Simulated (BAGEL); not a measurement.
# SeF6 (selenium hexafluoride) at B3LYP/6-31G(d) (density fitting with cc-pvqz-jkfit, spherical functions)

Aim: the energy change on altering one bond length of SeF6 (selenium hexafluoride) at B3LYP/6-31G* (density fitting with cc-pvqz-jkfit, spherical functions), from 2 runs. 

Program for the calculation: BAGEL 1.2.2.

3 further runs of the same task are left out: 2 that didn't finish, 1 set aside as unsound or not needed.

### 1 The molecule

The species is SeF6 (7 atoms), meant as a singlet with charge 0. SMILES: `F[Se](F)(F)(F)(F)F`. Geometry: relaxed at PBE0-D4/def2-TZVP.

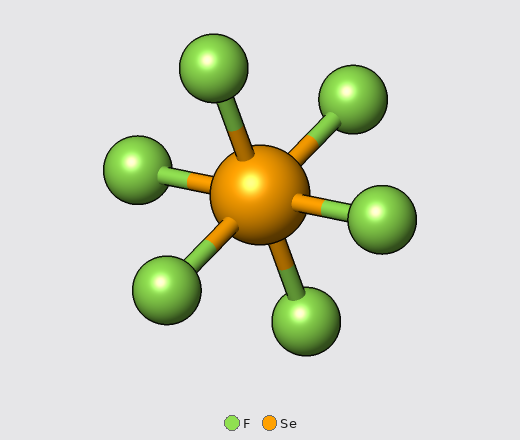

The structure, seen from a chosen angle (fluorine green, selenium orange).

### 2 A single-point energy at B3LYP/6-31G(d) (density fitting with cc-pvqz-jkfit, spherical functions)

Contents of calc.json:

```json
{ "bagel" : [

{
  "title" : "molecule",
  "basis" : "6-31gs.json",
  "df_basis" : "cc-pvqz-jkfit",
  "angstrom" : true,
  "geometry" : [
    { "atom" : "F", "xyz" : [      -0.496650,      -1.587690,      -0.291300 ] },
    { "atom" : "Se", "xyz" : [       0.000010,      -0.000010,      -0.000010 ] },
    { "atom" : "F", "xyz" : [       1.393230,      -0.575520,       0.761570 ] },
    { "atom" : "F", "xyz" : [      -0.815150,      -0.016350,       1.479020 ] },
    { "atom" : "F", "xyz" : [      -1.393250,       0.575530,      -0.761490 ] },
    { "atom" : "F", "xyz" : [       0.496640,       1.587700,       0.291240 ] },
    { "atom" : "F", "xyz" : [       0.815180,       0.016330,      -1.479030 ] }
  ]
},

{ "title" : "ks", "xc_func" : "b3lyp" },

{ "title" : "print", "file" : "orbitals.molden", "orbitals" : true }

]}
```

The basis set 6-31G* is read from a file made from the Basis Set Exchange's data (not shown).

Started as:

```
$ BAGEL_NUM_THREADS=1 BAGEL calc.json > calc.out
```

Log:

```text
* using 1 threads per process

  ===============================================================
  ===============================================================

  *** Geometry ***

  { "atom" : "F", "xyz" : [     -0.938532,     -3.000299,     -0.550477 ] },
  { "atom" : "Se", "xyz" : [      0.000019,     -0.000019,     -0.000019 ] },
  { "atom" : "F", "xyz" : [      2.632823,     -1.087575,      1.439159 ] },
  { "atom" : "F", "xyz" : [     -1.540410,     -0.030897,      2.794943 ] },
  { "atom" : "F", "xyz" : [     -2.632861,      1.087594,     -1.439008 ] },
  { "atom" : "F", "xyz" : [      0.938514,      3.000318,      0.550364 ] },
  { "atom" : "F", "xyz" : [      1.540467,      0.030859,     -2.794962 ] },

  Number of auxiliary basis functions:      854

  Since a DF basis is specified, we compute 2- and 3-index integrals:
    o Being stored without compression. Storage requirement is 0.092 GB

  Number of basis functions:      116
  Number of electrons      :       88

    * METHOD: MOLECULE                             1.60

  *** Kohn-Sham DFT ***

    * Removing 15022 points whose weight is below 1.00e-10
    * Grid points: 89320

  === Nuclear Repulsion ===
   828.7044397819

       - DIIS with orbital gradients will be used.

  === KS iteration (b3lyp / 6-31gs.json) ===
      0      -2823.27135380          0.13879600           1.33
      1      -2658.10719078          0.23310193           1.32
      2      -2800.21974602          0.17562932           1.32
      3      -2991.07059513          0.10735471           1.32
      4      -2996.46719066          0.06936750           1.32
      5      -2991.42318186          0.15221706           1.32
      6      -2924.50994632          0.24583365           1.32
      7      -2994.80653947          0.10775378           1.32
      8      -2995.71255218          0.07038341           1.32
      9      -3000.05694274          0.01183252           1.32
     10      -3000.05835403          0.01158887           1.32
     11      -3000.19898921          0.00105203           1.32
     12      -3000.20003243          0.00029050           1.32
     13      -3000.20007258          0.00021725           1.32
     14      -3000.20011959          0.00001235           1.32
     15      -3000.20011962          0.00001020           1.32
     16      -3000.20011970          0.00000339           1.32
     17      -3000.20011971          0.00000196           1.32
     18      -3000.20011971          0.00000061           1.32
     19      -3000.20011971          0.00000015           1.32
     20      -3000.20011971          0.00000011           1.32
     21      -3000.20011971          0.00000002           1.32
     22      -3000.20011971          0.00000001           1.32
    * SCF iteration converged.

    * Permanent dipole moment:
           (   -0.000042,     0.000052,     0.000056) a.u.

    * METHOD: KS                                  31.21

    * METHOD: PRINT                                0.05

  ===============================================================
```

Run time: 33 s. Hardware: 1 thread of Arm Neoverse N1, shared host; peak memory 0.62 GiB.

### 3 The distorted shape

Contents of input.json:

```json
{ "bagel": [

{
  "title": "molecule",
  "basis": "6-31gs.json",
  "df_basis": "cc-pvqz-jkfit",
  "angstrom": true,
  "geometry": [
    { "atom": "F", "xyz": [       1.175256,      -2.278336,       0.622473 ] },
    { "atom": "Se", "xyz": [       1.671916,      -0.690656,       0.913763 ] },
    { "atom": "F", "xyz": [       3.065136,      -1.266166,       1.675343 ] },
    { "atom": "F", "xyz": [       0.856756,      -0.706996,       2.392793 ] },
    { "atom": "F", "xyz": [      -1.393250,       0.575530,      -0.761490 ] },
    { "atom": "F", "xyz": [       2.168546,       0.897054,       1.205013 ] },
    { "atom": "F", "xyz": [       2.487086,      -0.674316,      -0.565257 ] }
  ]
},

{
  "title": "ks",
  "xc_func": "b3lyp",
  "charge": 0
},

{
  "title": "print",
  "file": "orbitals.molden",
  "orbitals": true
}

]}
```

The basis set 6-31G* is read from a file made from the Basis Set Exchange's data (not shown).

Started as:

```
$ BAGEL_NUM_THREADS=1 BAGEL input.json > input.out
```

Log:

```text
* using 1 threads per process

  ===============================================================
  ===============================================================

  *** Geometry ***

  { "atom" : "F", "xyz" : [      2.220912,     -4.305431,      1.176303 ] },
  { "atom" : "Se", "xyz" : [      3.159463,     -1.305151,      1.726762 ] },
  { "atom" : "F", "xyz" : [      5.792268,     -2.392707,      3.165939 ] },
  { "atom" : "F", "xyz" : [      1.619034,     -1.336029,      4.521723 ] },
  { "atom" : "F", "xyz" : [     -2.632861,      1.087594,     -1.439008 ] },
  { "atom" : "F", "xyz" : [      4.097958,      1.695186,      2.277145 ] },
  { "atom" : "F", "xyz" : [      4.699911,     -1.274273,     -1.068181 ] },

  Number of auxiliary basis functions:      854

  Since a DF basis is specified, we compute 2- and 3-index integrals:
    o Being stored without compression. Storage requirement is 0.092 GB

  Number of basis functions:      116
  Number of electrons      :       88

    * METHOD: MOLECULE                             1.59

  *** Kohn-Sham DFT ***

    * Removing 12963 points whose weight is below 1.00e-10
    * Grid points: 91379

  === Nuclear Repulsion ===
   741.8715313342

       - DIIS with orbital gradients will be used.

  === KS iteration (b3lyp / 6-31gs.json) ===
      0      -2806.67978507          0.13733495           1.34
      1      -2513.71678501          0.22521375           1.32
      2      -2755.66718052          0.16304790           1.32
      3      -2936.33169551          0.13159570           1.32
      4      -2993.52620530          0.06789137           1.32
      5      -2984.42183135          0.09637309           1.33
      6      -2996.33900468          0.07893537           1.33
      7      -2994.22778020          0.06939228           1.33
      8      -2988.91538738          0.09951619           1.33
      9      -2971.93819640          0.04831142           1.33
     10      -2960.82462488          0.06480924           1.33
     11      -2997.94089050          0.03575274           1.33
     12      -2998.74584228          0.02815301           1.33
     13      -2999.33044911          0.01944282           1.33
     14      -2999.23165172          0.01304665           1.33
     15      -2999.28972181          0.01138486           1.33
     16      -2999.70028271          0.00991602           1.33
     17      -2999.69432107          0.01010587           1.33
     18      -2999.73799803          0.00862174           1.33
     19      -2999.73839624          0.00850210           1.33
     20      -2999.30018833          0.01095174           1.33
     21      -2999.30752771          0.01076251           1.33
     22      -2999.73243948          0.00873963           1.33
     23      -2999.72787588          0.00887959           1.33
     24      -2999.72403114          0.00900506           1.35
     25      -2999.74373151          0.00838843           1.35
     26      -2999.76186604          0.00787836           1.34
     27      -2986.50150208          0.03424392           1.35
     28      -2999.24463762          0.01243274           1.34
     29      -2999.75316742          0.00807529           1.34
     30      -2999.78201889          0.00734991           1.34
     31      -2999.77552359          0.00752222           1.34
     32      -2999.77042254          0.00759183           1.34
     33      -2999.78921052          0.00745553           1.33
     34      -2986.49267268          0.03441454           1.34
     35      -2999.97647670          0.00476549           1.34
     36      -2999.76595745          0.00944282           1.35
     37      -2999.75767885          0.00918452           1.33
     38      -2999.76425730          0.00908681           1.34
     39      -2999.77725882          0.00885660           1.33
     40      -2999.31771715          0.01307467           1.33
     41      -2999.79360540          0.00838214           1.33
     42      -2999.84252419          0.00750172           1.33
     43      -2999.81466187          0.00789197           1.33
     44      -2999.81607517          0.00790148           1.33
     45      -2999.81818744          0.00781801           1.33
     46      -2995.55317529          0.03793055           1.34
     47      -2999.38531363          0.01331177           1.33
     48      -2999.84808138          0.00736813           1.34
     49      -2999.84140152          0.00757511           1.34
     50      -2999.83526795          0.00764787           1.34
     51      -2999.84284236          0.00749034           1.33
     52      -2999.87428200          0.00712760           1.33
     53      -2999.21967407          0.01426144           1.33
     54      -2999.98025179          0.00339768           1.33
     55      -2999.96307122          0.00466286           1.33
     56      -2999.99933439          0.00053156           1.33
     57      -2999.99505758          0.00159600           1.33
     58      -2999.99677573          0.00126744           1.33
     59      -2999.99938526          0.00038219           1.33
     60      -2999.99957791          0.00018721           1.33
     61      -2999.99963012          0.00006906           1.33
     62      -2999.99963743          0.00002409           1.34
     63      -2999.99963824          0.00000829           1.35
     64      -2999.99963831          0.00000358           1.33
     65      -2999.99963831          0.00000403           1.33
     66      -2999.99963832          0.00000207           1.33
     67      -2999.99963833          0.00000041           1.33
     68      -2999.99963833          0.00000042           1.33
     69      -2999.99963833          0.00000022           1.33
     70      -2999.99963833          0.00000028           1.33
     71      -2999.99963833          0.00000028           1.33
     72      -2999.99963834          0.00000019           1.33
     73      -2999.99963834          0.00000025           1.34
     74      -2999.99963834          0.00000025           1.33
     75      -2999.99963834          0.00000018           1.33
     76      -2999.99963834          0.00000026           1.33
     77      -2999.99963834          0.00000016           1.33
     78      -2999.99963834          0.00000007           1.33
     79      -2999.99963834          0.00000008           1.33
     80      -2999.99963834          0.00000007           1.34
     81      -2999.99963834          0.00000007           1.34
     82      -2999.99963834          0.00000013           1.34
     83      -2999.99963834          0.00000012           1.34
     84      -2999.99963834          0.00000003           1.34
     85      -2999.99963834          0.00000005           1.34
     86      -2999.99963834          0.00000003           1.33
     87      -2999.99963834          0.00000002           1.34
     88      -2999.99963834          0.00000004           1.34
     89      -2999.99963834          0.00000004           1.34
     90      -2999.99963834          0.00000002           1.33
     91      -2999.99963834          0.00000003           1.33
     92      -2999.99963834          0.00000003           1.33
     93      -2999.99963834          0.00000002           1.33
     94      -2999.99963834          0.00000002           1.33
     95      -2999.99963834          0.00000001           1.33
     96      -2999.99963834          0.00000001           1.33
    * SCF iteration converged.

    * Permanent dipole moment:
           (   -1.086465,     0.448834,    -0.593757) a.u.

    * METHOD: KS                                 130.13

    * METHOD: PRINT                                0.05

  ===============================================================
```

Run time: 2.2 min. Hardware: 1 thread of Arm Neoverse N1, shared host; peak memory 0.62 GiB.

### 4 Summary of results

At B3LYP/6-31G* (density fitting with cc-pvqz-jkfit, spherical functions):

```
                                                          quantity           value
                                         first shape: total energy  -3000.20012 Eh
                                        first shape: dipole moment          0.00 D
                                          first shape: HOMO energy       -11.85 eV
                                          first shape: LUMO energy        -3.48 eV
                                        first shape: HOMO–LUMO gap         8.37 eV
                                     distorted shape: total energy  -2999.99964 Eh
                                    distorted shape: dipole moment          3.35 D
                                      distorted shape: HOMO energy        -8.80 eV
                                      distorted shape: LUMO energy        -7.62 eV
                                    distorted shape: HOMO–LUMO gap         1.18 eV
energy change with the Se2–F5 bond stretched from 1.689 to 3.716 Å        5.455 eV
```

One bond (distorted shape) is far stretched, which a spin-restricted single reference describes badly; a broken-symmetry solution may lie lower. With the Se2–F5 bond stretched from 1.689 to 3.716 Å the energy rises by 5.46 eV (526 kJ/mol). The first shape isn't relaxed at this level, so the change isn't measured from a minimum. A restricted reference can't describe the breaking bond well at this length.
